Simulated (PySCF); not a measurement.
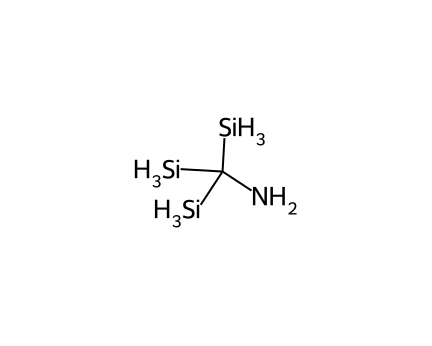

A structural formula.

Give its SMILES.

NC([SiH3])([SiH3])[SiH3]

What is the molecular formula?

CH11NSi3.

An optimisation with GFN2-xTB gave a structure of which point group?

Cs.

More results for the same structure follow; atom numbers are the same in all pictures, views and colours differ. Computed geometry: GFN2-xTB optimisation. No frequency run is at hand to confirm it as a minimum.

Geometry

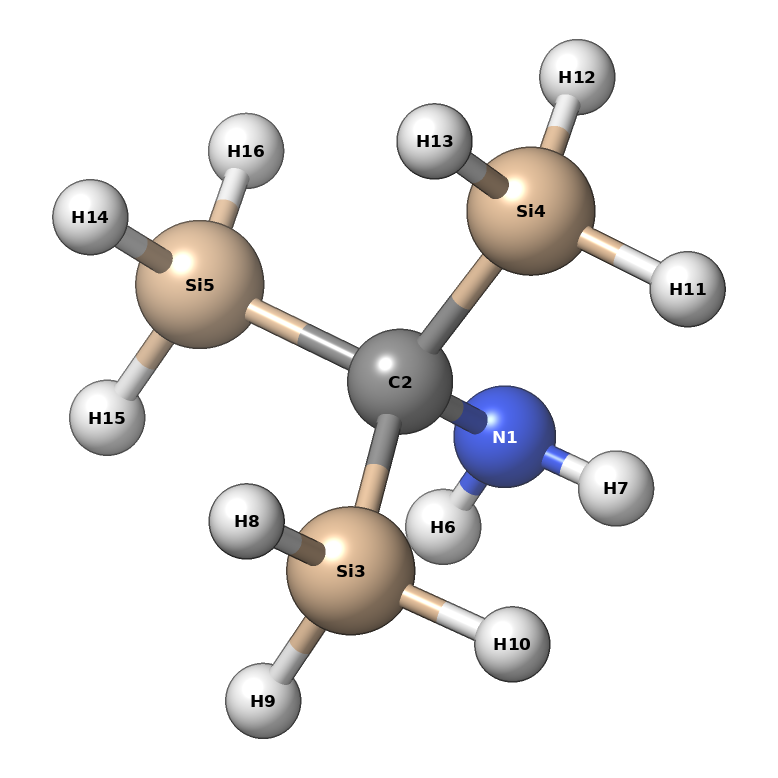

The atoms are numbered. No frequency run is at hand to confirm it as a minimum.

Give these bond angles: C2–N1–H6, N1–C2–Si3, N1–C2–Si4, Si3–C2–Si4, Si4–C2–Si5, C2–Si3–H8, C2–Si3–H9, C2–Si4–H13, C2–Si4–H11, C2–Si4–H12.

```
     angle  degrees
  C2–N1–H6    110.8
 N1–C2–Si3    110.4
 N1–C2–Si4    105.5
Si3–C2–Si4    112.3
Si4–C2–Si5    110.4
 C2–Si3–H8    111.9
 C2–Si3–H9    108.3
C2–Si4–H13    109.9
C2–Si4–H11    108.7
C2–Si4–H12    110.0
```

Spin–spin coupling

No frequency run is at hand to confirm it as a minimum. Method: B3LYP/pcJ-1 indirect spin-spin coupling, non-relativistic, gas phase (PySCF 2.14.0). Isotopes: 13C, 1H, 15N, 29Si.

Give the spin–spin coupling constants of these pairs, with the number of bonds between them: N1/H11, Si3/H16, Si4/H7, Si4/H6, Si4/H10, Si4/H14, Si5/H9.

```
    pair  bonds apart  J (Hz)
 N1, H11            3    −1.8
Si3, H16            3   −10.6
 Si4, H7            3    −2.1
 Si4, H6            3   −16.1
Si4, H10            3    −2.9
Si4, H14            3    −0.8
 Si5, H9            3    −2.8
```

Dipole moment

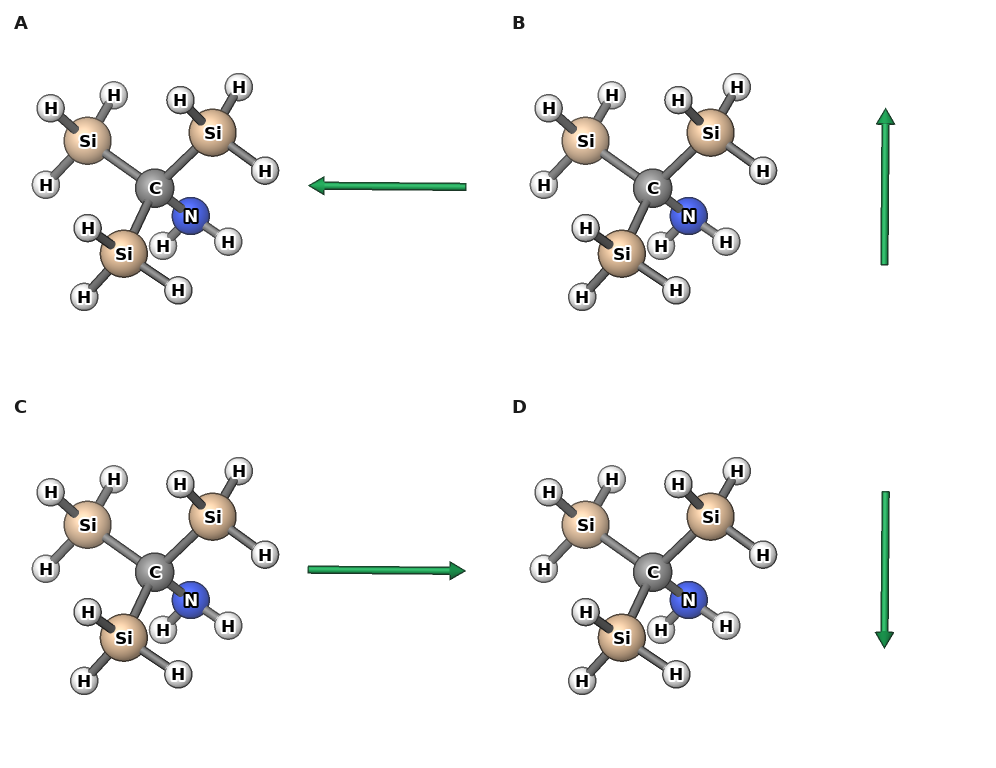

The same molecule four times, each with an arrow. No frequency run is at hand to confirm it as a minimum. Properties computed with B3LYP/pcJ-1, gas phase (PySCF 2.14.0).

Which arrow points along the dipole moment, from the negative to the positive end?

D. The dipole moment is 0.98 D.

Quadrupole coupling

No frequency run is at hand to confirm it as a minimum. Electric field gradients from the ground-state density, B3LYP/pcJ-1 (PySCF 2.14.0), non-relativistic apart from any core potentials.

Give the largest field-gradient component, the quadrupole coupling constant and the asymmetry for 14N at N1 (Q = 20.44 mb).

```
atom  V_zz (a.u.)  e²qQ/h (MHz)     η
  N1       −1.150         −5.52  0.21
```

The geometry is semi-empirical. Around Si such bond lengths and angles can be off by a tenth of an ångström or more and by several degrees, and values that hang on the shape move with them.

The B3LYP/pcJ-1 indirect spin-spin coupling run behind this (16 atoms in its input) took 2.5 min on one thread of Arm Neoverse N1, with a peak memory of 1.1 GiB. The host was shared with other jobs, which can slow a run.
